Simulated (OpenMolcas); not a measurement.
**Run report: CO, geometry relaxation (part 3 of 4)**

The same run, continued: CO, SMILES [C-]#[O+]; B3LYP/6-31G*, RKS (OpenMolcas 26.06). The geometry comes from this level: PBE0-D4/def2-TZVP.

Geometry of the input (Å):
```
C  0.4799  -0.1551  0.2472
O  -0.4799  0.1551  -0.2472
```

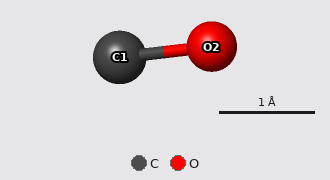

The structure as given in the input (ball-and-stick view, seen at a tilt; atoms are numbered from 1 in the order of the input).

### Output, continued
```
      SCF Algorithm: Conventional
      D(i)-D(i-1) density differences are used
      Number of density matrices in core                 5
      Maximum number of NDDO SCF iterations            400
      Maximum number of HF SCF iterations              400
      Threshold for SCF energy change             1.00E-09
      Threshold for density matrix                1.00E-04
      Threshold for Fock matrix                   1.50E-04
      Threshold for linear dependence             1.00E-09
      Threshold at which DIIS is turned on        1.50E-01
      Maximum depth in the DIIS procedure                5
      Maximum depth in the BFGS Hessian update          30
      Threshold at which QNR/C2DIIS is turned on  7.50E-02
      Threshold for Norm(delta) (QNR/C2DIIS)      1.00E-03
      All orbitals punched on: SCFORB
--

      Detected old SCF orbitals

++ Convergence information
                                   B3LYP      iterations: Energy and convergence statistics

Iter     Tot. B3LYP      One-elec.       Two-elec.     Energy      Max Dij or  Max Fij      DNorm      TNorm      AccCon     Time
         Energy          Energy          Energy        Change      Delta Norm                                                in Sec.
   1  -113.309453195  -209.220473371    73.589469382   0.00E+00    1.74E-07    9.81E-08     4.67E+00   8.92E+01   None         0.
   2  -113.309453195  -209.220470545    73.589466556  -5.68E-14    2.15E-07    6.46E-08     1.08E-06   8.92E+01   EDIIS        0.

       Convergence after   2 Iterations
--

 *****************************************************************************************************************************
 *                                             SCF/KS-DFT Program, Final results                                             *
 *                                                       Final Results                                                       *
 *****************************************************************************************************************************

::    Total KS-DFT energy                            -113.3094531951
      One-electron energy                            -209.2204705454
      Two-electron energy                              73.5894665557
      Nuclear repulsion energy                         22.3215507945
      Kinetic energy (interpolated)                   112.3290369317
      Virial theorem                                    1.0087280750
      Total spin, S(S+1)                                0.0000000000
      Total spin, S                                     0.0000000000
      Max non-diagonal density matrix element           0.0000002146
      Max non-diagonal Fock matrix element              0.0000000646

      No orbitals printed

++    Molecular charges:
      ------------------

      Mulliken charges per centre
      ---------------------------

                C1      O2
      Total    5.8256  8.1744

      N-E      0.1744 -0.1744

      Total electronic charge=   14.000000

      Total            charge=   -0.000000
--

++    Molecular properties:
      ---------------------

      Charge (e):
                      =   -0.0000
      Dipole Moment (debye):
      Origin of the operator (angstrom)=   -0.0694    0.0224   -0.0357
                   X= -5.1163E-02               Y=  1.6535E-02               Z= -2.6354E-02           Total=  5.9880E-02
      Quadrupole Moment (debye*angstrom):
      Origin of the operator (angstrom)=   -0.0694    0.0224   -0.0357
                  XX= -1.1377E+01              XY=  4.8802E-01              XZ= -7.7781E-01              YY= -1.0025E+01
                  YZ=  2.5138E-01              ZZ= -1.0268E+01
      In traceless form (debye*angstrom)
                  XX= -1.2308E+00              XY=  7.3203E-01              XZ= -1.1667E+00              YY=  7.9760E-01
                  YZ=  3.7707E-01              ZZ=  4.3320E-01
--

--- Stop Module: last_energy /rc=_RC_ALL_IS_WELL_ ---
--- Module last_energy spent 1 second ---

>>> END DO

>>> COPY mol.Opt.xyz final.xyz

>>> COPY mol.slapaf.h5 final.slapaf.h5

--- Start Module: mckinley ---

                                             &MCKINLEY

                       available to each process: 1.9 GB of memory, 1 thread

--- Stop Module: mckinley /rc=_RC_INVOKED_OTHER_MODULE_ ---

--- Start Module: slapaf ---

                                              &SLAPAF

                       available to each process: 1.9 GB of memory, 1 thread

++       Slapaf input parameters:
         ------------------------

 Maximum number of iterations:                 0
 Convergence test a la Schlegel.
 Convergence criterion on gradient/para.<=: 3.0E-04
 Convergence criterion on step/parameter<=: 3.0E-04
 Convergence criterion on energy change <=: 0.0E+00
 Parameters for step-restricted optimization
 Maximum step length (initial seed):       3.00E-01

 -RFO activated with parameters:
   Maximum number of data points used in RFO:      5
 Line search is performed

 -Optimization for transition state.
  Optimization method: RS-P-RFO
  No mode to follow is specified!
  Optimization will follow mode with the lowest eigenvalue.

 -Initial Hessian guess is estimated with finite differences.
    Two point symmetric formula, Delta= 1.00E-02

 -Hessian update method: Broyden-Fletcher-Goldfarb-Shanno
  Maximum number of points in Hessian update:  5

 -Relaxation will be done on non-redundant internal coordinates, based on
  force constant weighted redundant internal coordinates.

--

 ******************************************
 * Statistics of the internal coordinates *
 ******************************************
 Translations and Rotations:         0
 Bonds                     :         1
 Angles                    :         0
 Torsions                  :         0
 Out-of-plane angles       :         0

  Accumulate the gradient for selected numerical differentiation.
     1 of     3
--- Stop Module: slapaf /rc=_RC_CONTINUE_LOOP_ ---

--- Start Module: seward ---
--- Stop Module: seward /rc=_RC_ALL_IS_WELL_ ---

--- Start Module: scf ---
--- Stop Module: scf /rc=_RC_ALL_IS_WELL_ ---
--- Module scf spent 1 second ---

--- Start Module: slapaf ---
--- Stop Module: slapaf /rc=_RC_INVOKED_OTHER_MODULE_ ---

--- Start Module: alaska ---
 Rotational correction to the DFT gradient is turned off due to close-to-degeneracy problems!
--- Stop Module: alaska /rc=_RC_ALL_IS_WELL_ ---

--- Start Module: slapaf ---
  Accumulate the gradient for selected numerical differentiation.
     2 of     3
--- Stop Module: slapaf /rc=_RC_CONTINUE_LOOP_ ---

>>> END DO

>>> IF (ITER != 1)

--- Start Module: seward ---
--- Stop Module: seward /rc=_RC_ALL_IS_WELL_ ---

--- Start Module: scf ---
--- Stop Module: scf /rc=_RC_ALL_IS_WELL_ ---
--- Module scf spent 1 second ---

--- Start Module: slapaf ---
--- Stop Module: slapaf /rc=_RC_INVOKED_OTHER_MODULE_ ---

--- Start Module: alaska ---
 Rotational correction to the DFT gradient is turned off due to close-to-degeneracy problems!
--- Stop Module: alaska /rc=_RC_ALL_IS_WELL_ ---

--- Start Module: slapaf ---

  Numerical differentiation is finished!

 Observe that the harmonic oscillator analysis is only valid at stationary points!

 Note that rotational and translational degrees have been automatically removed,
 if the energy is invariant to these degrees of freedom.

 Harmonic frequencies in cm-1

 IR Intensities in km/mol

                        1

     Frequency:      2209.47

     Intensity:    6.796E+01
     Red. mass:     13.43875

     C1         x   -0.18644
     C1         y    0.06026
     C1         z   -0.09604
     O2         x    0.13987
     O2         y   -0.04521
     O2         z    0.07205

++ Thermochemistry

 *********************
 *                   *
 *  THERMOCHEMISTRY  *
 *                   *
 *********************

 Mass-centered Coordinates (angstrom):
 ********************************************************
 Label        X           Y           Z          Mass
 --------------------------------------------------------
 C1        -0.000000    0.000000    0.650161     12.00000
 O2         0.000000    0.000000   -0.487776     15.99491
 --------------------------------------------------------
 Molecular mass:   27.994915
 Rotational Constants (cm-1):    1.8988    1.8988**********
 Rotational Constants (GHz) :   56.9242   56.9242**********
 Rotational temperatures (K):    2.7319    2.7319**********
 Rotational Symmetry factor:  1
 Vibrational temperature (K):
   3178.93
 Number of trans. and rot. degrees of freedom:  6
 ZPVE                 3.159 kcal/mol      0.005034 au.
 ZPVE corrected energy                 -113.304356 au.

 *****************************************************
 Temperature =     0.00 kelvin, Pressure =   1.00 atm
 -----------------------------------------------------
 Molecular Partition Function and Molar Entropy:
                        q/V (M**-3)    S(kcal/mol*K)
 Electronic            1.000000E+00        0.000
 Translational         1.000000E+00        0.000
 Rotational            1.000000E+00        2.981
 Vibrational           1.000000E+00        0.000
 TOTAL                 1.000000E+00        2.981

 Thermal contributions to INTERNAL ENERGY:
 Electronic           0.000 kcal/mol      0.000000 au.
 Translational        0.000 kcal/mol      0.000000 au.
 Rotational           0.000 kcal/mol      0.000000 au.
 Vibrational          3.159 kcal/mol      0.005034 au.
 TOTAL                3.159 kcal/mol      0.005034 au.

 Thermal contributions to
 ENTHALPY             3.159 kcal/mol      0.005034 au.
 GIBBS FREE ENERGY    3.159 kcal/mol      0.005034 au.

 Sum of energy and thermal contributions
 INTERNAL ENERGY                       -113.304356 au.
 ENTHALPY                              -113.304356 au.
 GIBBS FREE ENERGY                     -113.304356 au.
 -----------------------------------------------------

 *****************************************************
 Temperature =   100.00 kelvin, Pressure =   1.00 atm
 -----------------------------------------------------
 Molecular Partition Function and Molar Entropy:
                        q/V (M**-3)    S(kcal/mol*K)
 Electronic            1.000000E+00        0.000
 Translational         8.802763E+26       30.496
 Rotational            4.155194E-06      -21.643
 Vibrational           1.250362E-07        0.000
 TOTAL                 4.573471E+14        8.853

 Thermal contributions to INTERNAL ENERGY:
 Electronic           0.000 kcal/mol      0.000000 au.
 Translational        0.298 kcal/mol      0.000475 au.
 Rotational           0.298 kcal/mol      0.000475 au.
 Vibrational          3.159 kcal/mol      0.005034 au.
 TOTAL                3.755 kcal/mol      0.005984 au.

 Thermal contributions to
 ENTHALPY             3.953 kcal/mol      0.006300 au.
 GIBBS FREE ENERGY    3.068 kcal/mol      0.004889 au.

 Sum of energy and thermal contributions
 INTERNAL ENERGY                       -113.303406 au.
 ENTHALPY                              -113.303089 au.
 GIBBS FREE ENERGY                     -113.304500 au.
 -----------------------------------------------------

 *****************************************************
 Temperature =   273.15 kelvin, Pressure =   1.00 atm
 -----------------------------------------------------
 Molecular Partition Function and Molar Entropy:
                        q/V (M**-3)    S(kcal/mol*K)
 Electronic            1.000000E+00        0.000
 Translational         3.973935E+27       35.488
 Rotational            1.875828E-05      -18.648
 Vibrational           2.970530E-03        0.000
 TOTAL                 2.214358E+20       16.840

 Thermal contributions to INTERNAL ENERGY:
 Electronic           0.000 kcal/mol      0.000000 au.
 Translational        0.814 kcal/mol      0.001298 au.
 Rotational           0.814 kcal/mol      0.001298 au.
 Vibrational          3.159 kcal/mol      0.005034 au.
 TOTAL                4.787 kcal/mol      0.007629 au.

 Thermal contributions to
 ENTHALPY             5.330 kcal/mol      0.008494 au.
 GIBBS FREE ENERGY    0.730 kcal/mol      0.001163 au.

 Sum of energy and thermal contributions
 INTERNAL ENERGY                       -113.301760 au.
 ENTHALPY                              -113.300895 au.
 GIBBS FREE ENERGY                     -113.308226 au.
 -----------------------------------------------------

 *****************************************************
 Temperature =   298.15 kelvin, Pressure =   1.00 atm
 -----------------------------------------------------
 Molecular Partition Function and Molar Entropy:
                        q/V (M**-3)    S(kcal/mol*K)
 Electronic            1.000000E+00        0.000
 Translational         4.531805E+27       35.923
 Rotational            2.139161E-05      -18.387
 Vibrational           4.838877E-03        0.001
 TOTAL                 4.690934E+20       17.537

 Thermal contributions to INTERNAL ENERGY:
 Electronic           0.000 kcal/mol      0.000000 au.
 Translational        0.889 kcal/mol      0.001416 au.
 Rotational           0.889 kcal/mol      0.001416 au.
 Vibrational          3.159 kcal/mol      0.005034 au.
 TOTAL                4.936 kcal/mol      0.007866 au.

 Thermal contributions to
 ENTHALPY             5.529 kcal/mol      0.008811 au.
 GIBBS FREE ENERGY    0.300 kcal/mol      0.000478 au.

 Sum of energy and thermal contributions
 INTERNAL ENERGY                       -113.301523 au.
 ENTHALPY                              -113.300579 au.
 GIBBS FREE ENERGY                     -113.308911 au.
 -----------------------------------------------------

 *****************************************************
 Temperature =   323.15 kelvin, Pressure =   1.00 atm
 -----------------------------------------------------
 Molecular Partition Function and Molar Entropy:
                        q/V (M**-3)    S(kcal/mol*K)
 Electronic            1.000000E+00        0.000
 Translational         5.113582E+27       36.323
 Rotational            2.413779E-05      -18.147
 Vibrational           7.309279E-03        0.001
 TOTAL                 9.021886E+20       18.178

 Thermal contributions to INTERNAL ENERGY:
 Electronic           0.000 kcal/mol      0.000000 au.
 Translational        0.963 kcal/mol      0.001535 au.
 Rotational           0.963 kcal/mol      0.001535 au.
 Vibrational          3.159 kcal/mol      0.005034 au.
 TOTAL                5.085 kcal/mol      0.008104 au.

 Thermal contributions to
 ENTHALPY             5.728 kcal/mol      0.009127 au.
 GIBBS FREE ENERGY   -0.146 kcal/mol     -0.000233 au.

 Sum of energy and thermal contributions
 INTERNAL ENERGY                       -113.301285 au.
 ENTHALPY                              -113.300262 au.
 GIBBS FREE ENERGY                     -113.309623 au.
 -----------------------------------------------------

 *****************************************************
 Temperature =   373.15 kelvin, Pressure =   1.00 atm
 -----------------------------------------------------
 Molecular Partition Function and Molar Entropy:
                        q/V (M**-3)    S(kcal/mol*K)
 Electronic            1.000000E+00        0.000
 Translational         6.345183E+27       37.038
 Rotational            2.995135E-05      -17.718
 Vibrational           1.413090E-02        0.004
 TOTAL                 2.685533E+21       19.324

 Thermal contributions to INTERNAL ENERGY:
 Electronic           0.000 kcal/mol      0.000000 au.
 Translational        1.112 kcal/mol      0.001773 au.
 Rotational           1.112 kcal/mol      0.001773 au.
 Vibrational          3.160 kcal/mol      0.005036 au.
 TOTAL                5.384 kcal/mol      0.008581 au.

 Thermal contributions to
 ENTHALPY             6.126 kcal/mol      0.009762 au.
 GIBBS FREE ENERGY   -1.085 kcal/mol     -0.001729 au.

 Sum of energy and thermal contributions
 INTERNAL ENERGY                       -113.300808 au.
 ENTHALPY                              -113.299627 au.
 GIBBS FREE ENERGY                     -113.311118 au.
 -----------------------------------------------------

 *****************************************************
 Temperature =   473.15 kelvin, Pressure =   1.00 atm
 -----------------------------------------------------
 Molecular Partition Function and Molar Entropy:
                        q/V (M**-3)    S(kcal/mol*K)
 Electronic            1.000000E+00        0.000
 Translational         9.059772E+27       38.217
 Rotational            4.276511E-05      -17.010
 Vibrational           3.480064E-02        0.019
 TOTAL                 1.348323E+22       21.226

 Thermal contributions to INTERNAL ENERGY:
 Electronic           0.000 kcal/mol      0.000000 au.
 Translational        1.410 kcal/mol      0.002248 au.
 Rotational           1.410 kcal/mol      0.002248 au.
 Vibrational          3.166 kcal/mol      0.005046 au.
 TOTAL                5.987 kcal/mol      0.009541 au.

 Thermal contributions to
 ENTHALPY             6.927 kcal/mol      0.011039 au.
 GIBBS FREE ENERGY   -3.116 kcal/mol     -0.004965 au.

 Sum of energy and thermal contributions
 INTERNAL ENERGY                       -113.299848 au.
 ENTHALPY                              -113.298350 au.
 GIBBS FREE ENERGY                     -113.314354 au.
 -----------------------------------------------------
--

++    Isotopic shifts:
      ----------------

 ****************************************
 * Isotope shifted frequencies in cm-1  *
 ****************************************

  Single substitutions:
  -----------------------

 Masses:
 =======
  13  16

 Frequencies:
 ============
                         1         2         3         4         5         6

            Freq.      i0.00      0.00      0.00      0.00      0.00   2160.22

 Masses:
 =======
  14  16

 Frequencies:
 ============
                         1         2         3         4         5         6

            Freq.      i0.00      0.00      0.00      0.00      0.00   2117.25

  Full substitutions:
  -----------------------

 Masses:
 =======
  13  16

 Frequencies:
 ============
                         1         2         3         4         5         6

            Freq.      i0.00      0.00      0.00      0.00      0.00   2160.22

 Masses:
 =======
  14  16

 Frequencies:
 ============
                         1         2         3         4         5         6

            Freq.      i0.00      0.00      0.00      0.00      0.00   2117.25

 Masses:
 =======
  12  18

 Frequencies:
 ============
                         1         2         3         4         5         6

            Freq.      i0.00      0.00      0.00      0.00      0.00   2156.09

 Masses:
 =======
  12  17

 Frequencies:
 ============
                         1         2         3         4         5         6

            Freq.      i0.00     i0.00     i0.00      0.00      0.00   2181.31

--

++ Principal components of the normal modes
   ----------------------------------------

   (Only contributions larger than 0.50 times the maximum are printed)

      Mode      1
        Frequency:         2209.47 cm-1
      ---------------------------------
        Bond O2 C1              -1.0000
      ---------------------------------
--

--- Stop Module: slapaf /rc=_RC_ALL_IS_WELL_ ---

>>> END DO

>>> EXPORT MOLCAS_TRAP = UNKNOWN_VARIABLE

>>> EXPORT MOLCAS_MAXITER = 50

.##################.
.# Happy landing! #.
.##################.

    Timing: Wall=12.32 User=9.87 System=2.38
```

Cost: the OpenMolcas run behind this (2 atoms in its input) took 13 s of wall time on one thread of Intel Xeon Platinum 8375C (Ice Lake). Launch command: `pymolcas mol.input > mol.log`. The host was shared, so the time is rough.
